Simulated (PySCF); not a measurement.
**Geometry relaxation, with input and output: CH₆SSi**

CH₆SSi (methylsulfanylsilane), SMILES CS[SiH3], computed with PBE0-D3(BJ)/def2-SVP geometry optimisation, gas phase (PySCF 2.14.0).

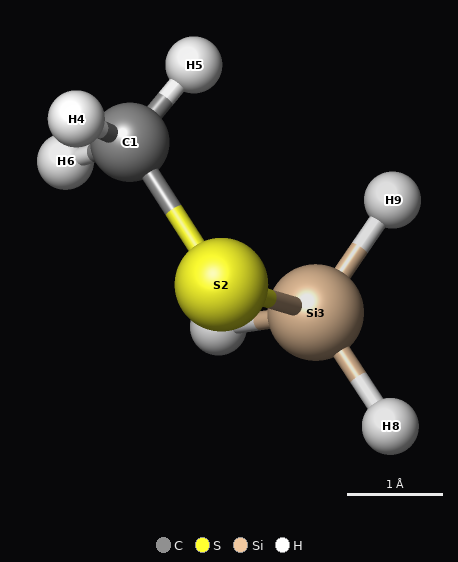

Fig. 1: The input geometry (ball-and-stick view, seen at a tilt; atoms are numbered from 1 in the order of the input). Bond lengths as drawn: C–H 1.08 to 1.09 Å, C–S 1.82 Å, H–Si 1.45 to 1.46 Å and S–Si 2.14 Å.

Input file
```
{"job": {"xc": "PBE0", "basis": "def2-SVP", "d3": "d3bj", "grid": 1, "kind": "geom"}, "charge": 0, "multiplicity": 1}
C      1.518858    -0.140748     0.107829
S      0.249323    -0.347385    -1.182006
Si    -1.509697     0.133826    -0.060319
H      2.474808    -0.371933    -0.349870
H      1.515990     0.885178     0.462894
H      1.323283    -0.827476     0.925502
H     -1.594545    -0.795599     1.062143
H     -2.579989    -0.023725    -1.025473
H     -1.370907     1.499849     0.436180
```

The first line tells a small driver script what to run in PySCF; the rest is the geometry in Å.

Hardware: 1 CPU thread, shared host.

Run as:
```bash
OMP_NUM_THREADS=1 python <driver script> task.json out
```

What the program printed
```
step   0  E = -728.85195486  max force = 0.021338
step   1  E = -728.85501636  max force = 0.002035
step   2  E = -728.85504333  max force = 0.000410
step   3  E = -728.85504569  max force = 0.000222
optimisation converged
```

Trajectory as extended XYZ (Å, eV, eV/Å), 4 frames, from step=0 to step=3
```
9
Properties=species:S:1:pos:R:3:forces:R:3 step=0 energy=-19833.07190
C     1.5189   -0.1407    0.1078   -0.6008  -0.0261  -0.3395
S     0.2493   -0.3474   -1.1820    0.0468  -0.0648  -0.2803
Si   -1.5097    0.1338   -0.0603    1.0972  -0.2127  -0.3837
H     2.4748   -0.3719   -0.3499    0.4146  -0.0885  -0.1509
H     1.5160    0.8852    0.4629    0.1384   0.4211   0.2318
H     1.3233   -0.8275    0.9255    0.0633  -0.2718   0.4217
H    -1.5945   -0.7956    1.0621   -0.2682  -0.3635   0.5776
H    -2.5800   -0.0237   -1.0255   -0.7216  -0.0320  -0.3783
H    -1.3709    1.4998    0.4362   -0.1697   0.6382   0.3015
9
Properties=species:S:1:pos:R:3:forces:R:3 step=1 energy=-19833.15520
C     1.5278   -0.1439    0.0917    0.1046   0.0087   0.0437
S     0.2737   -0.3404   -1.2132   -0.0348   0.0076   0.0261
Si   -1.4761    0.1242   -0.0762   -0.0754   0.0207  -0.0022
H     2.5011   -0.3778   -0.3646   -0.0548   0.0117   0.0232
H     1.5576    0.8890    0.4710   -0.0003  -0.0341  -0.0199
H     1.3562   -0.8395    0.9273    0.0022   0.0122  -0.0365
H    -1.6492   -0.8054    1.0836    0.0335  -0.0102  -0.0113
H    -2.6283   -0.0169   -1.0106   -0.0016  -0.0064  -0.0176
H    -1.4343    1.5204    0.4616    0.0265  -0.0102  -0.0056
9
Properties=species:S:1:pos:R:3:forces:R:3 step=2 energy=-19833.15594
C     1.5337   -0.1414    0.0964   -0.0142   0.0050   0.0050
S     0.2731   -0.3302   -1.2065    0.0051   0.0005  -0.0041
Si   -1.4858    0.1240   -0.0790    0.0048   0.0102   0.0211
H     2.5024   -0.3753   -0.3653   -0.0034  -0.0008  -0.0047
H     1.5658    0.8892    0.4785    0.0019  -0.0042  -0.0001
H     1.3622   -0.8411    0.9272    0.0015  -0.0006  -0.0051
H    -1.6481   -0.8134    1.0760    0.0004  -0.0018  -0.0062
H    -2.6328   -0.0196   -1.0201    0.0082  -0.0024  -0.0051
H    -1.4420    1.5177    0.4640   -0.0042  -0.0059  -0.0009
9
Properties=species:S:1:pos:R:3:forces:R:3 step=3 energy=-19833.15600
C     1.5338   -0.1401    0.0922   -0.0114   0.0021  -0.0061
S     0.2700   -0.3197   -1.2086    0.0025   0.0010   0.0029
Si   -1.4864    0.1240   -0.0730    0.0068   0.0039  -0.0059
H     2.5004   -0.3735   -0.3738    0.0053  -0.0012  -0.0039
H     1.5691    0.8882    0.4794    0.0018   0.0025   0.0042
H     1.3633   -0.8441    0.9192    0.0006  -0.0043   0.0022
H    -1.6432   -0.8207    1.0764   -0.0012  -0.0028  -0.0007
H    -2.6316   -0.0197   -1.0163    0.0003   0.0006   0.0032
H    -1.4467    1.5152    0.4758   -0.0048  -0.0019   0.0040
```

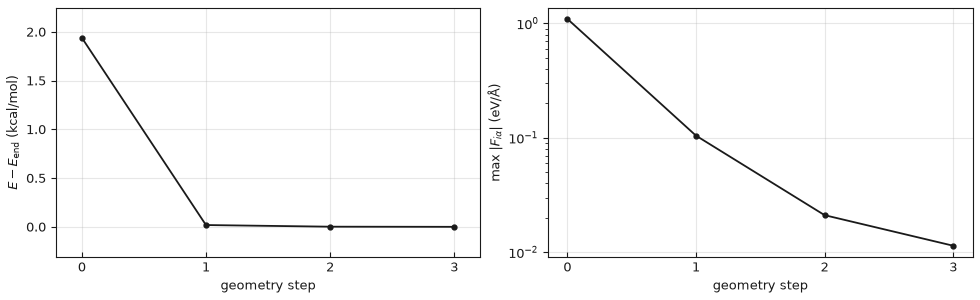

Fig. 2: Progress of the relaxation, step by step (steps are counted from 0).

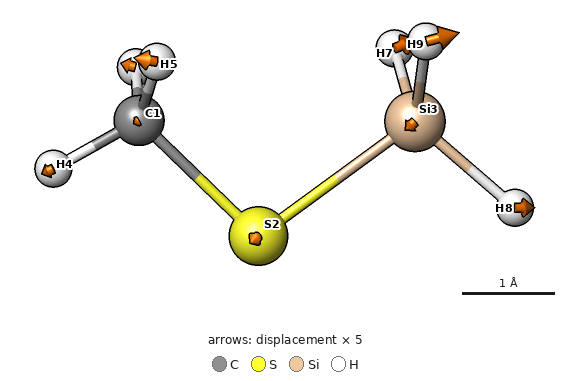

Fig. 3: The starting structure with the displacements as orange arrows, magnified 5 times (ball-and-stick view, seen at a tilt). The two geometries are laid on each other by the best rigid fit. H9 moves most after the best rigid fit: 0.078 Å. By element the largest moves are H 0.078 Å, S 0.032 Å, Si 0.032 Å, C 0.016 Å. Among the contacts that change: Si3–H8 1.450 → 1.491 Å, Si3–H7 1.460 → 1.496 Å, C1–H5 1.086 → 1.099 Å, C1–H4 1.085 → 1.098 Å. Among the angles that change: H8–Si3–H9 113.5° → 110.0°, H7–Si3–H8 113.6° → 110.2°, S2–Si3–H7 107.9° → 111.3°. The energy falls by 1.94 kcal/mol in 3 geometry steps. The largest force component goes from 1.1 to 0.011 eV/Å. (Atoms are counted from 1 in the order of the input.)

Summary

| quantity | value |
| --- | --- |
| outcome | converged |
| total energy | −728.855046 hartree |
| dipole moment | 1.47 D |
| point group | Cs |
| wall time | 4.9 s |
| peak memory | 0.35 GiB |

Hardware: one thread of Intel Xeon 6975P-C. The machine was shared with other jobs.
